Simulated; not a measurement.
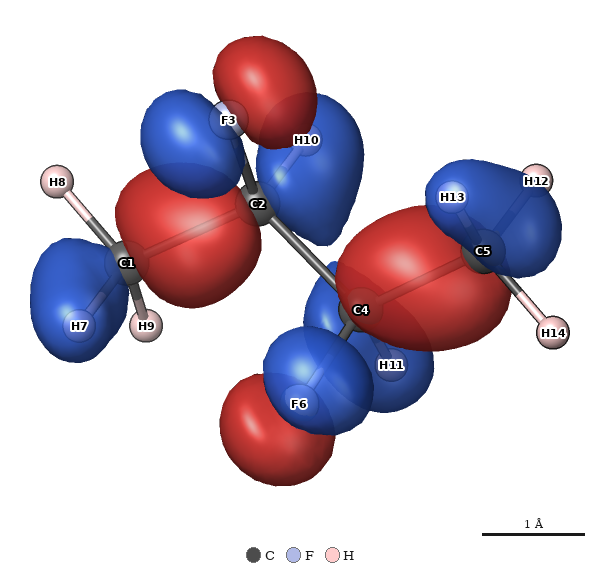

*C$_{4}$H$_{8}$F$_{2}$ (SMILES CC(F)C(C)F). The HOMO−1 at ±0.15 Å⁻³ᐟ² (red and blue are the two phases), seen at a tilt.*

Geometry: PBE0-D4/def2-TZVP.

The calculation used an electronic-structure code, RKS PBE0-D4/def2-TZVPP.

Input file:

```
crystal:
  periodic: [false, false, false]
  atoms:
    - {symbol: C, position_ang: [-1.715987, 0.896963, -0.046666]}
    - {symbol: C, position_ang: [-0.219321, 0.727093, -0.047921]}
    - {symbol: F, position_ang: [0.298147, 1.315417, 1.098986]}
    - {symbol: C, position_ang: [0.230524, -0.718462, -0.121031]}
    - {symbol: C, position_ang: [1.712022, -0.903219, 0.078710]}
    - {symbol: F, position_ang: [-0.445795, -1.462689, 0.837102]}
    - {symbol: H, position_ang: [-2.154544, 0.377728, 0.805657]}
    - {symbol: H, position_ang: [-1.971844, 1.955640, 0.009597]}
    - {symbol: H, position_ang: [-2.144507, 0.485328, -0.963378]}
    - {symbol: H, position_ang: [0.230362, 1.251971, -0.900545]}
    - {symbol: H, position_ang: [-0.081035, -1.107782, -1.098804]}
    - {symbol: H, position_ang: [2.268005, -0.366378, -0.693375]}
    - {symbol: H, position_ang: [2.012640, -0.519445, 1.053766]}
    - {symbol: H, position_ang: [1.968335, -1.961463, 0.016701]}
basis:
  gaussian: {orbitals: def2-TZVPP}
hamiltonian: {xc: pbe0, dispersion: d4}
output: {orbitals: {seedname: orbitals}}
```

Command:

```sh
dft run in.yaml --threads 4 --pin off --events-out ev --progress --plain --max-ram 11315MiB
```

Q: Describe this orbital and give its energy.

A: It lies mainly on F3 (about 15 %), F6 (about 15 %), C1 (about 15 %), C5 (about 15 %), C2 (about 10 %) and C4 (about 10 %). Its energy is −9.58 eV.

Timing: the PBE0-D4/def2-TZVPP single point behind this (14 atoms in its input) needed 3.4 s of wall time on 4 threads of AMD EPYC 7R32. The host was shared with other jobs. The program was a development build.
